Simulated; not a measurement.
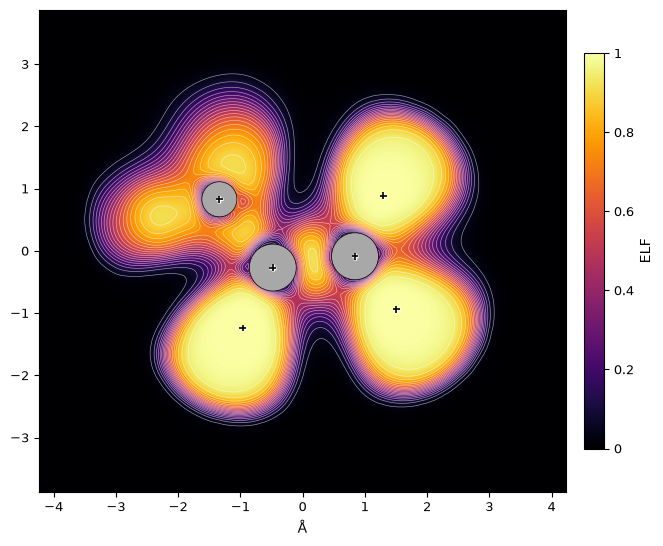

The ELF on a plane through atoms (crosses mark nuclei in the plane; grey discs cover the cores).

Level of theory: isolated molecule in a Gaussian basis; Kohn-Sham density functional theory, functional PBE0.

Candidates:
A. C2H4NaO (charge +1)
B. CH2AlF2 (charge +1)
C. C3H3B (charge +1, doublet)

Which system is this?

Candidate A: C2H4NaO on the plane of atoms C2, C1 and O4, which holds C, O and H. C–C (1.33 Å): the ELF peaks at about 0.90 between the atoms (a short, multiple covalent bond). C–O (1.39 Å): the ELF peaks at about 0.90 between the atoms (a polar covalent bond).

Cost: 3 timed runs behind this (inputs of 6 to 8 atoms) needed 9.9 to 19 s of wall time each, on one thread of AMD EPYC (Zen 3). The hosts were shared, and the program was a development build.
